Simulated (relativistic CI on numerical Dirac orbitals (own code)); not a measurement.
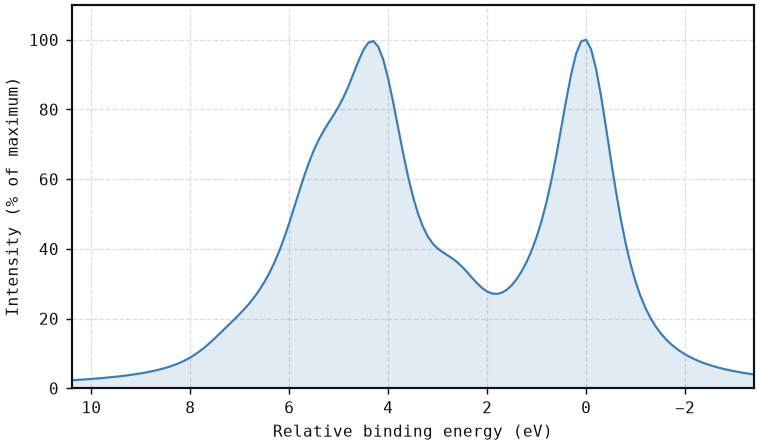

1s photoemission of nominal Co³⁺ (d⁶) with U_dd = 5.4, U_pd = 7.8, 10Dq = 0.6 (ligand 0.7), V(eg) = 1.3, V(t2g) = −0.67 eV, final-state hopping scaled by 0.9. Charge-transfer multiplet model of a cubic metal–ligand cluster, up to 2 ligand holes (L), atomic integrals computed for Dirac–Coulomb–Breit ions and scaled by 0.7, 20 K, Voigt broadening (Lorentzian 1.1 eV, Gaussian 0.6 eV). Energies are counted from the highest peak in the lower part of the range.

Estimate the charge-transfer energy Δ and the make-up of the ground state.

Answer. Δ = 3.7 eV, below U_dd, on the charge-transfer side of the Zaanen–Sawatzky–Allen scheme. The ground state is 88 % d⁶ and 12 % d⁷L, with 6.12 d electrons and S = 2.00. The main maxima lie at 0.0 eV (100) and 4.3 eV (100), heights in % of the largest.
